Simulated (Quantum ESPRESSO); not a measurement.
# Rh(111) under a row of overlayers, part 5 of 9

Wanted: work-function changes of Rh(111) along a row of adsorbates.

Quantum ESPRESSO 7.5; plane-wave DFT, PBE, GBRV ultrasoft pseudopotentials.

So far. Step 5 (Projected density of states, clean face): The atomic orbitals miss 0.1 % of the occupied states; for empty states the projections can miss much more. Step 6 (Relaxation with pw.x, C overlayer): The relaxation lowers the energy by 91 meV an atom. On the free atoms the largest force ends at 0.011 eV/Å.

### 7. SCF with pw.x, C overlayer

C.esm.in

```
&control
  prefix = 'C.esm'
  outdir = './out'
  pseudo_dir = './pseudo'
  calculation = 'scf'
  tprnfor = .true.
/
&system
  ibrav = 0
  nat = 6
  ntyp = 2
  ecutwfc = 40
  ecutrho = 200
  occupations = 'smearing'
  smearing = 'mv'
  degauss = 0.02
  assume_isolated = 'esm'
  esm_bc = 'bc1'
/
&electrons
  conv_thr = 1e-07
  mixing_beta = 0.4
  electron_maxstep = 120
  mixing_mode = 'local-TF'
/
ATOMIC_SPECIES
  Rh  102.9055  rh_pbe_v1.4.uspp.F.UPF
  C   12.0110  c_pbe_v1.2.uspp.F.UPF
CELL_PARAMETERS angstrom
  2.68700576850888 0.00000000000000 0.00000000000000
  1.34350288425444 2.32701525564402 0.00000000000000
  0.00000000000000 0.00000000000000 27.77572409168231
ATOMIC_POSITIONS crystal
  Rh  0.666666666700 0.666666666700 -0.183705336500
  Rh  0.000000000000 0.000000000000 -0.104717979900
  Rh  0.333333333300 0.333333333300 -0.025730623300
  Rh  0.666666666700 0.666666666700 0.053293231900
  Rh  0.000000000000 0.000000000000 0.141071336000
  C   0.333333333300 0.333333333300 0.183705336500
K_POINTS automatic
  12 12 1 0 0 0
```

Command:

```sh
$ OMP_NUM_THREADS=1 mpirun -n 4 pw.x -nk 4 -in C.esm.in > C.esm.out
```

The log of the run:

```text
[banner, memory and clock lines left out]
Program PWSCF v.7.5 starts
[citation notice left out]

[...]
Message from routine setup:
[...]
bravais-lattice index     =            0
     lattice parameter (alat)  =       5.0777  a.u.
     unit-cell volume          =    1172.0060 (a.u.)^3
     number of atoms/cell      =            6
     number of atomic types    =            2
     number of electrons       =        79.00
     number of Kohn-Sham states=           48
     kinetic-energy cutoff     =      40.0000  Ry
     charge density cutoff     =     200.0000  Ry
     scf convergence threshold =      1.0E-07
     mixing beta               =       0.4000
     number of iterations used =            8  local-TF  mixing
     Exchange-correlation= SLA  PW   PBE  PBE
                           (   1   4   3   4   0   0   0)

     Effective Screening Medium Method
     Boundary Conditions: Vacuum-Slab-Vacuum
     total charge in unit cell        =   0.0000
     grid points for fit at edges     =        4

[...]
PseudoPot. # 1 for Rh read from file:
     ./pseudo/rh_pbe_v1.4.uspp.F.UPF
     Pseudo is Ultrasoft + core correction, Zval = 15.0
     Generated by new atomic code, or converted to UPF format
     Using radial grid of  969 points,  7 beta functions with:
                l(1) =   0
                l(2) =   0
                l(3) =   1
                l(4) =   1
                l(5) =   2
                l(6) =   2
                l(7) =   2
     Q(r) pseudized with  8 coefficients,  rinner =    1.200   1.200   1.200
                                                       1.200   1.200

     PseudoPot. # 2 for C  read from file:
     ./pseudo/c_pbe_v1.2.uspp.F.UPF
     Pseudo is Ultrasoft + core correction, Zval =  4.0
     Generated by new atomic code, or converted to UPF format
     Using radial grid of  721 points,  4 beta functions with:
                l(1) =   0
                l(2) =   0
                l(3) =   1
                l(4) =   1
     Q(r) pseudized with  8 coefficients,  rinner =    1.100   1.100   1.100

     atomic species   valence    mass     pseudopotential
     Rh               15.00   102.90550     Rh( 1.00)
     C                 4.00    12.01100     C ( 1.00)

      6 Sym. Ops. (no inversion) found

[...]
number of k points=    19  Marzari-Vanderbilt smearing, width (Ry)=  0.0200
[...]
Dense  grid:    56109 G-vectors     FFT dimensions: (  24,  24, 240)

     Smooth grid:    39961 G-vectors     FFT dimensions: (  24,  24, 216)

     Initial potential from superposition of free atoms

     starting charge      76.4995, renormalised to      79.0000

     negative rho (up, down):  2.895E-01 0.000E+00
     Starting wfcs are   64 randomized atomic wfcs

     per-process dynamical memory:    71.4 Mb

     Self-consistent Calculation

     iteration #  1     ecut=    40.00 Ry     beta= 0.40
     Davidson diagonalization with overlap
     c_bands:  2 eigenvalues not converged
     c_bands:  3 eigenvalues not converged
     ethr =  1.00E-02,  avg # of iterations =  7.3

     negative rho (up, down):  3.126E-01 0.000E+00

     total energy              =    -865.42562666 Ry
     estimated scf accuracy    <     488.69247864 Ry

     iteration #  2     ecut=    40.00 Ry     beta= 0.40
[...]
negative rho (up, down):  3.228E-01 0.000E+00

[...]
total energy              =    -865.48834823 Ry
     estimated scf accuracy    <      86.64484820 Ry

     iteration #  3     ecut=    40.00 Ry     beta= 0.40
[...]
negative rho (up, down):  3.218E-01 0.000E+00

[...]
total energy              =    -866.57968221 Ry
     estimated scf accuracy    <      14.31434475 Ry

     iteration #  4     ecut=    40.00 Ry     beta= 0.40
[...]
negative rho (up, down):  3.221E-01 0.000E+00

[...]
total energy              =    -866.52619675 Ry
     estimated scf accuracy    <       7.63415124 Ry

     iteration #  5     ecut=    40.00 Ry     beta= 0.40
[...]
negative rho (up, down):  3.232E-01 0.000E+00

[...]
total energy              =    -866.17476125 Ry
     estimated scf accuracy    <       6.78607245 Ry

     iteration #  6     ecut=    40.00 Ry     beta= 0.40
[...]
negative rho (up, down):  3.244E-01 0.000E+00

[...]
total energy              =    -866.13834674 Ry
     estimated scf accuracy    <       4.73682979 Ry

[...]
iteration # 42     ecut=    40.00 Ry     beta= 0.40
[...]
negative rho (up, down):  2.993E-01 0.000E+00

[...]
total energy              =    -867.20453856 Ry
     estimated scf accuracy    <       0.00000043 Ry

     iteration # 43     ecut=    40.00 Ry     beta= 0.40
[...]
negative rho (up, down):  2.993E-01 0.000E+00

[...]
total energy              =    -867.20453773 Ry
     estimated scf accuracy    <       0.00000053 Ry

     iteration # 44     ecut=    40.00 Ry     beta= 0.40
[...]
negative rho (up, down):  2.993E-01 0.000E+00

[...]
total energy              =    -867.20452572 Ry
     estimated scf accuracy    <       0.00000012 Ry

     iteration # 45     ecut=    40.00 Ry     beta= 0.40
[...]
negative rho (up, down):  2.994E-01 0.000E+00

[...]
End of self-consistent calculation

          k = 0.0000 0.0000 0.0000 (  4977 PWs)   bands (ev):

   -53.1204 -52.7871 -52.7871 -52.5737 -52.2394 -52.0220 -52.0220 -51.9713
   -51.9713 -51.8098 -51.7058 -51.7058 -51.6671 -51.5861 -51.5861 -18.5625
   -13.0609 -12.3671 -12.0076 -11.5240 -11.1953 -10.4260 -10.4260  -9.1025
    -8.6896  -8.5508  -8.5508  -8.4367  -8.4367  -8.3008  -8.2061  -8.2061
    -7.9516  -7.9516  -7.5979  -7.5979  -6.7521  -6.5350  -6.5350  -6.2801
    -6.2801  -5.6166  -5.6166  -5.1470  -5.1070  -5.1070  -4.7226  -0.6698

          k = 0.0000 0.0962 0.0000 (  4925 PWs)   bands (ev):

   -53.1139 -52.8293 -52.7970 -52.5624 -52.2424 -52.0549 -52.0328 -52.0132
   -51.9792 -51.8054 -51.7426 -51.7146 -51.6644 -51.6227 -51.5950 -18.4292
   -12.8247 -12.1987 -11.7974 -11.3209 -10.9750 -10.6509 -10.2860  -9.2268
    -8.8129  -8.7146  -8.6402  -8.3735  -8.3071  -8.3005  -8.2584  -8.0789
    -8.0379  -7.8005  -7.6085  -7.6075  -7.3125  -6.6644  -6.6601  -6.2446
    -6.2209  -5.9643  -5.6119  -5.2022  -5.0929  -4.6426  -3.5468  -0.9712

[...]
the Fermi energy is    -5.5237 ev

!    total energy              =    -867.20448654 Ry
     estimated scf accuracy    <       0.00000008 Ry
     smearing contrib. (-TS)   =      -0.00106505 Ry
     internal energy E=F+TS    =    -867.20342149 Ry

     The total energy is F=E-TS. E is the sum of the following terms:
     one-electron contribution =   25637.77943691 Ry
     hartree contribution      =  -12824.68432083 Ry
     xc contribution           =    -153.18030660 Ry
     ewald contribution        =  -13527.11823096 Ry

     convergence has been achieved in  45 iterations

     negative rho (up, down):  2.994E-01 0.000E+00

     Forces acting on atoms (cartesian axes, Ry/au):

     atom    1 type  1   force =     0.00000000    0.00000000    0.00410761
     atom    2 type  1   force =     0.00000000    0.00000000   -0.00809445
     atom    3 type  1   force =     0.00000000    0.00000000    0.00442252
     atom    4 type  1   force =     0.00000000    0.00000000   -0.00028702
     atom    5 type  1   force =     0.00000000    0.00000000   -0.00006712
     atom    6 type  2   force =     0.00000000    0.00000000    0.00019488

     Total force =     0.010103     Total SCF correction =     0.003205
     SCF correction compared to forces is large: reduce conv_thr to get better values

[...]
```

Run time: 2.5 min. Hardware: 4 MPI ranks of Arm Neoverse V1, shared host; peak memory 0.66 GiB.

Numbers from this step:

| Quantity | Value |
| --- | --- |
| free energy | -11798.9181 eV |
| Fermi energy | -5.524 eV |
| vacuum line at the lower end of the cell, over the Fermi level | 5.164 eV |
| vacuum line at the upper end of the cell, over the Fermi level | 5.884 eV |

The potential energy, planar mean oscillates, so the rows of the table below give means over windows of 2.2 Å about each position, cut where the curve ends. Its maxima inside the range that stand out by 2 % of the span (Å: eV): -4.0: -0.665, -1.9: -0.884, 0.3: -0.762, 2.7: 0.764, 4.8: -11.5. Its minima: -5.1: -18.9, -2.9: -19.2, -0.7: -19.2, 1.5: -19.0, 3.9: -20.2, 5.0: -12.3.

Electrostatic potential energy of an electron; zero at the Fermi level. The potential energy, planar mean by z; means over each step:

| z (Å) | potential energy, planar mean (eV) |
| --- | --- |
| -12.79 | 5.16 |
| -10.59 | 5.16 |
| -8.39 | 5.13 |
| -6.19 | -2.72 |
| -3.99 | -9.86 |
| -1.79 | -10.0 |
| 0.41 | -9.90 |
| 2.61 | -7.79 |
| 4.81 | -11.1 |
| 7.01 | 5.54 |
| 9.21 | 5.88 |
| 11.41 | 5.88 |
| 13.61 | 5.88 |

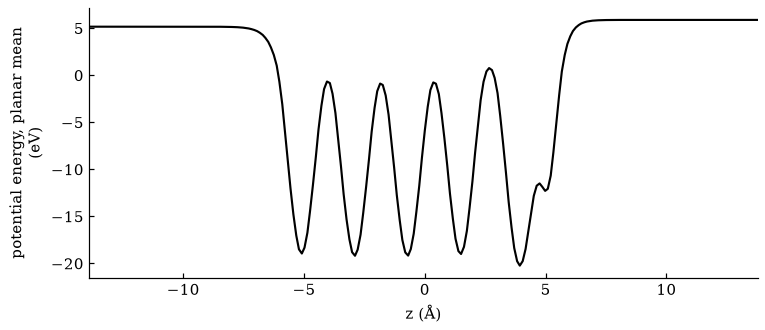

Potential energy, planar mean against z.

The covered face stands at 5.88 eV against 5.17 eV when clean.

Inside the slab this potential holds the local part of the pseudopotentials, which can be repulsive at the nuclei; only its value in the vacuum has a meaning of its own.

### 8. Projected density of states, C overlayer

C.pdos.in

```
&projwfc
  prefix = 'C.esm'
  outdir = './out'
  filpdos = 'C.pdos'
  Emin = -13.524
  Emax = -1.524
  DeltaE = 0.1
  ngauss = 0
  degauss = 0.01
/
```

Command:

```sh
$ OMP_NUM_THREADS=1 mpirun -n 4 projwfc.x -in C.pdos.in > C.pdos.out
```

The log of the run:

```text
[banner, memory and clock lines left out]
Program PROJWFC v.7.5 starts

          URL

     ./out/C.esm.save/

     IMPORTANT: XC functional enforced from input :
     Exchange-correlation= PBE
                           (   1   4   3   4   0   0   0)
     Any further DFT definition will be discarded
     Please, verify this is what you really want

     negative rho (up, down):  2.994E-01 0.000E+00

     Gaussian broadening (read from input): ngauss,degauss=   0    0.010000

     Calling projwave ....
     one sub-group per band group will be used

     linear algebra parallelized on   4 procs

  Problem Sizes
  natomwfc =           64
  nx       =           32
  nbnd     =           48
  nkstot   =           19
  npwx     =         1329
  nkb      =          123

     Atomic states used for projection
     (read from pseudopotential files):

     state #   1: atom   1 (Rh ), wfc  1 (l=1 m= 1)
     state #   2: atom   1 (Rh ), wfc  1 (l=1 m= 2)
     state #   3: atom   1 (Rh ), wfc  1 (l=1 m= 3)
     state #   4: atom   1 (Rh ), wfc  2 (l=2 m= 1)
     state #   5: atom   1 (Rh ), wfc  2 (l=2 m= 2)
     state #   6: atom   1 (Rh ), wfc  2 (l=2 m= 3)
     state #   7: atom   1 (Rh ), wfc  2 (l=2 m= 4)
     state #   8: atom   1 (Rh ), wfc  2 (l=2 m= 5)
     state #   9: atom   1 (Rh ), wfc  3 (l=0 m= 1)
     state #  10: atom   1 (Rh ), wfc  4 (l=1 m= 1)
     state #  11: atom   1 (Rh ), wfc  4 (l=1 m= 2)
     state #  12: atom   1 (Rh ), wfc  4 (l=1 m= 3)
     state #  13: atom   2 (Rh ), wfc  1 (l=1 m= 1)
     state #  14: atom   2 (Rh ), wfc  1 (l=1 m= 2)
     state #  15: atom   2 (Rh ), wfc  1 (l=1 m= 3)
     state #  16: atom   2 (Rh ), wfc  2 (l=2 m= 1)
     state #  17: atom   2 (Rh ), wfc  2 (l=2 m= 2)
     state #  18: atom   2 (Rh ), wfc  2 (l=2 m= 3)
     state #  19: atom   2 (Rh ), wfc  2 (l=2 m= 4)
     state #  20: atom   2 (Rh ), wfc  2 (l=2 m= 5)
     state #  21: atom   2 (Rh ), wfc  3 (l=0 m= 1)
     state #  22: atom   2 (Rh ), wfc  4 (l=1 m= 1)
     state #  23: atom   2 (Rh ), wfc  4 (l=1 m= 2)
     state #  24: atom   2 (Rh ), wfc  4 (l=1 m= 3)
     state #  25: atom   3 (Rh ), wfc  1 (l=1 m= 1)
     state #  26: atom   3 (Rh ), wfc  1 (l=1 m= 2)
     state #  27: atom   3 (Rh ), wfc  1 (l=1 m= 3)
     state #  28: atom   3 (Rh ), wfc  2 (l=2 m= 1)
     state #  29: atom   3 (Rh ), wfc  2 (l=2 m= 2)
     state #  30: atom   3 (Rh ), wfc  2 (l=2 m= 3)
     state #  31: atom   3 (Rh ), wfc  2 (l=2 m= 4)
     state #  32: atom   3 (Rh ), wfc  2 (l=2 m= 5)
     state #  33: atom   3 (Rh ), wfc  3 (l=0 m= 1)
     state #  34: atom   3 (Rh ), wfc  4 (l=1 m= 1)
     state #  35: atom   3 (Rh ), wfc  4 (l=1 m= 2)
     state #  36: atom   3 (Rh ), wfc  4 (l=1 m= 3)
     state #  37: atom   4 (Rh ), wfc  1 (l=1 m= 1)
     state #  38: atom   4 (Rh ), wfc  1 (l=1 m= 2)
     state #  39: atom   4 (Rh ), wfc  1 (l=1 m= 3)
     state #  40: atom   4 (Rh ), wfc  2 (l=2 m= 1)
     state #  41: atom   4 (Rh ), wfc  2 (l=2 m= 2)
     state #  42: atom   4 (Rh ), wfc  2 (l=2 m= 3)
     state #  43: atom   4 (Rh ), wfc  2 (l=2 m= 4)
     state #  44: atom   4 (Rh ), wfc  2 (l=2 m= 5)
     state #  45: atom   4 (Rh ), wfc  3 (l=0 m= 1)
     state #  46: atom   4 (Rh ), wfc  4 (l=1 m= 1)
     state #  47: atom   4 (Rh ), wfc  4 (l=1 m= 2)
     state #  48: atom   4 (Rh ), wfc  4 (l=1 m= 3)
     state #  49: atom   5 (Rh ), wfc  1 (l=1 m= 1)
     state #  50: atom   5 (Rh ), wfc  1 (l=1 m= 2)
     state #  51: atom   5 (Rh ), wfc  1 (l=1 m= 3)
     state #  52: atom   5 (Rh ), wfc  2 (l=2 m= 1)
     state #  53: atom   5 (Rh ), wfc  2 (l=2 m= 2)
     state #  54: atom   5 (Rh ), wfc  2 (l=2 m= 3)
     state #  55: atom   5 (Rh ), wfc  2 (l=2 m= 4)
     state #  56: atom   5 (Rh ), wfc  2 (l=2 m= 5)
     state #  57: atom   5 (Rh ), wfc  3 (l=0 m= 1)
     state #  58: atom   5 (Rh ), wfc  4 (l=1 m= 1)
     state #  59: atom   5 (Rh ), wfc  4 (l=1 m= 2)
     state #  60: atom   5 (Rh ), wfc  4 (l=1 m= 3)
     state #  61: atom   6 (C  ), wfc  1 (l=0 m= 1)
     state #  62: atom   6 (C  ), wfc  2 (l=1 m= 1)
     state #  63: atom   6 (C  ), wfc  2 (l=1 m= 2)
     state #  64: atom   6 (C  ), wfc  2 (l=1 m= 3)

[... projections of each state ...]
Lowdin Charges:

     Atom #   1: total charge =  14.9764, s =  0.3379,
     Atom #   1: total charge =  14.9764, p =  6.7824, pz=  2.1843, px=  2.2990, py=  2.2990,
     Atom #   1: total charge =  14.9764, d =  7.8562, dz2=  1.5465, dxz=  1.6490, dyz=  1.6490, dx2-y2=  1.5058, dxy=  1.5058,
     Atom #   2: total charge =  14.9950, s =  0.2855,
     Atom #   2: total charge =  14.9950, p =  6.9352, pz=  2.3189, px=  2.3082, py=  2.3082,
     Atom #   2: total charge =  14.9950, d =  7.7742, dz2=  1.5204, dxz=  1.5702, dyz=  1.5702, dx2-y2=  1.5567, dxy=  1.5567,
     Atom #   3: total charge =  14.9795, s =  0.2823,
     Atom #   3: total charge =  14.9795, p =  6.9194, pz=  2.3112, px=  2.3041, py=  2.3041,
     Atom #   3: total charge =  14.9795, d =  7.7778, dz2=  1.4834, dxz=  1.5868, dyz=  1.5868, dx2-y2=  1.5603, dxy=  1.5603,
     Atom #   4: total charge =  15.0358, s =  0.2878,
     Atom #   4: total charge =  15.0358, p =  6.9099, pz=  2.2927, px=  2.3086, py=  2.3086,
     Atom #   4: total charge =  15.0358, d =  7.8382, dz2=  1.5561, dxz=  1.6245, dyz=  1.6245, dx2-y2=  1.5165, dxy=  1.5165,
     Atom #   5: total charge =  15.1057, s =  0.2753,
     Atom #   5: total charge =  15.1057, p =  7.0577, pz=  2.3719, px=  2.3429, py=  2.3429,
     Atom #   5: total charge =  15.1057, d =  7.7727, dz2=  1.5297, dxz=  1.5434, dyz=  1.5434, dx2-y2=  1.5781, dxy=  1.5781,
     Atom #   6: total charge =   3.8101, s =  1.3253,
     Atom #   6: total charge =   3.8101, p =  2.4849, pz=  0.8696, px=  0.8076, py=  0.8076,
     Atom #   6: total charge =   3.8101, d =  0.0000, dz2=  0.0000, dxz=  0.0000, dyz=  0.0000, dx2-y2=  0.0000, dxy=  0.0000,
     Spilling Parameter:   0.0012

Note: The following floating-point exceptions are signalling: IEEE_DIVIDE_BY_ZERO IEEE_UNDERFLOW_FLAG
Note: The following floating-point exceptions are signalling: IEEE_DIVIDE_BY_ZERO IEEE_UNDERFLOW_FLAG
Note: The following floating-point exceptions are signalling: IEEE_DIVIDE_BY_ZERO IEEE_UNDERFLOW_FLAG
Note: The following floating-point exceptions are signalling: IEEE_DIVIDE_BY_ZERO IEEE_UNDERFLOW_FLAG
```

Run time: 1.5 s. Hardware: 4 MPI ranks; peak memory 0.1 GiB.

This step gave:

| Property | Result |
| --- | --- |
| spilling of the projection | 0.0012 |

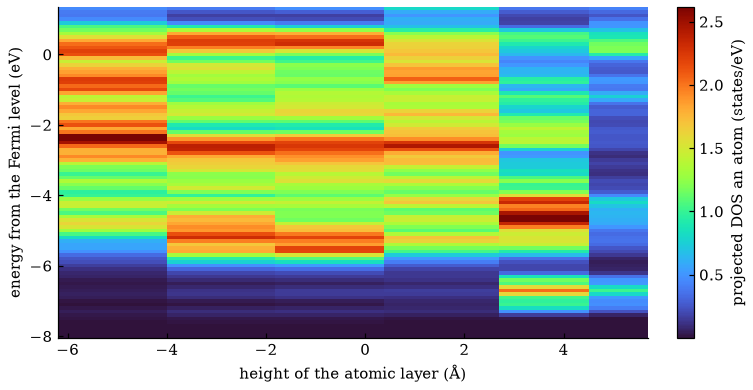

Projected DOS an atom over height of the atomic layer and energy from the Fermi level. Columns are the atomic layers from the bottom up.

The atomic orbitals miss 0.1 % of the occupied states; for empty states the projections can miss much more.

(Continued in part 6 of 9.)

[Logs are printed without paths, hosts, clocks, repeated set-up lines and the standing remarks that a program may print on its own settings, such as how far it seeks lower states.]

[Hosts, paths, dates, database ids (printed as entryN), source tags and the programs' standing remarks are cut or masked in the printed files.]

[Maps of the electrostatic potential energy from the unnamed code leave out the sawtooth potential of an applied field or a dipole correction, so their vacuum need not be flat; planar profiles and work functions include it.]
